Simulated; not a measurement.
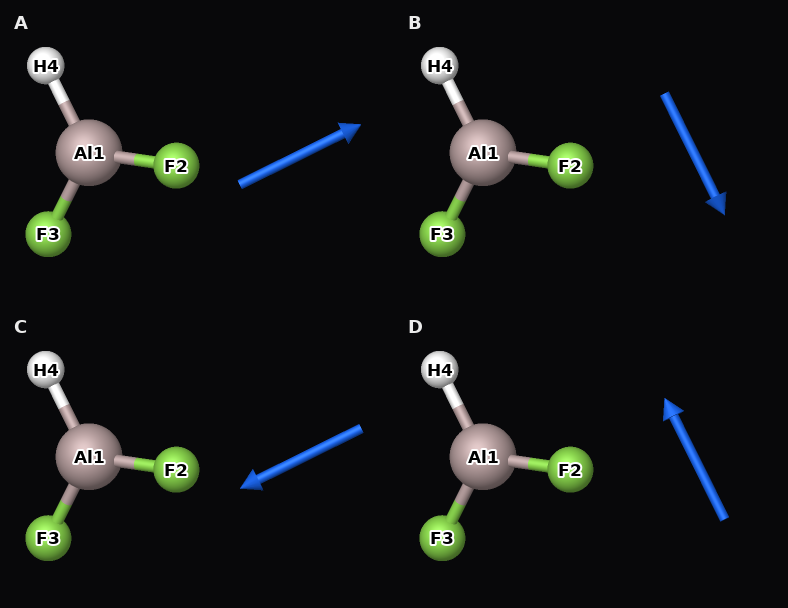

The same molecule four times, each with an arrow. The computed structure is the end point of a PBE0-D4/def2-TZVP optimisation. Properties computed with RKS PBE0-D4/def2-TZVP.

> Which arrow points along the dipole moment, from the negative to the positive end?

D. The dipole moment is 1.36 D; it points from the side of F2, F3 to the side of H4 (the outermost atoms at the two ends).

Time and hardware: the PBE0-D4/def2-TZVP relaxation behind this (4 atoms in its input) took 6 s on 2 threads (processor not recorded). The program was a development build.
